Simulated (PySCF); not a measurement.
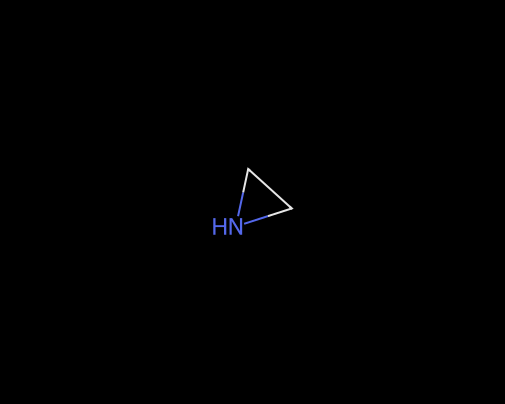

The drawing above gives the connectivity. The computed structure is the end point of a PBE0-D3(BJ)/def2-SVP optimisation. No frequency run is at hand to confirm it as a minimum.

Describe the 3D structure.

It has 8 atoms: 2 carbon, 5 hydrogen and 1 nitrogen (C2H5N). Its SMILES string is `C1CN1`. Independent rings (smallest set): 1 of 3 members. Among its groups: secondary amine. This geometry has Cs symmetry. Coordination, clear cases only: 1 N trigonal pyramidal.

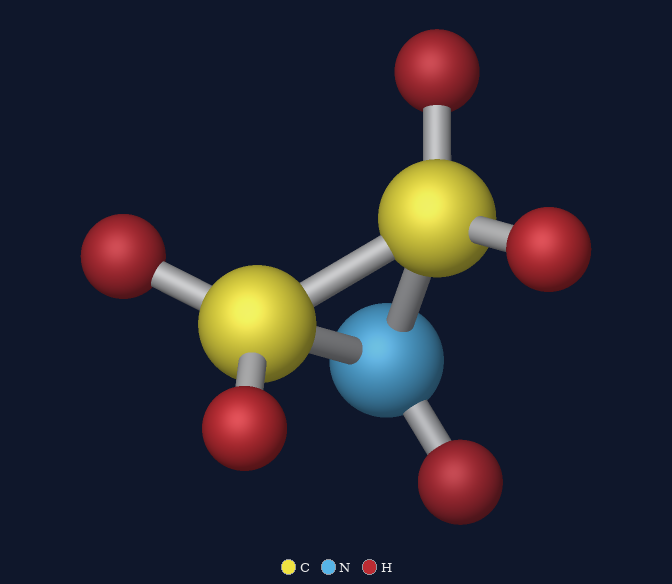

The PBE0-D3(BJ)/def2-SVP geometry optimisation behind this (8 atoms in its input) took 10 s (wall time) on one thread (processor not recorded).
